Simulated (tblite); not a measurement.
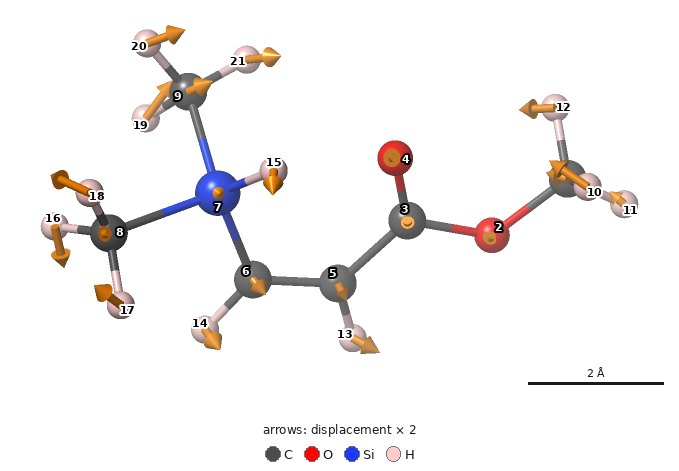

This is a relaxation of C6H12O2Si. The starting structure is drawn; orange arrows show the displacements, magnified 2 times. The two geometries are superimposed by the best rigid fit.

The picture is a ball-and-stick view, seen at a tilt.

The calculation used GFN2-xTB geometry optimisation, gas phase in tblite. 

Question: Which element moves most?

Answer: Hydrogen: up to 0.50 Å, against 0.23 Å for carbon.

Question: What did the optimiser do to the structure, and how much energy did it gain?

Answer: An H atom moves most after the best rigid fit: 0.50 Å. Largest moves by element: H 0.50 Å, C 0.23 Å, O 0.18 Å, Si 0.08 Å. Some distances before and after: C–Si 1.793 → 1.902 Å, C–O 1.384 → 1.339 Å, C–H 1.123 → 1.087 Å, H–Si 1.432 → 1.464 Å. Among the angles between lasting bonds that change: C–C–H 114.9° → 124.6°, Si–C–H 105.1° → 111.7°, Si–C–H 104.9° → 111.4°. Among other motions, groups turn about C–Si by about 20°. The energy falls by 64.2 kJ/mol in 104 geometry steps. Cost: 2.9 s on 1 thread of Intel(R) Xeon(R) Processor @ 2.50GHz, on a shared host.
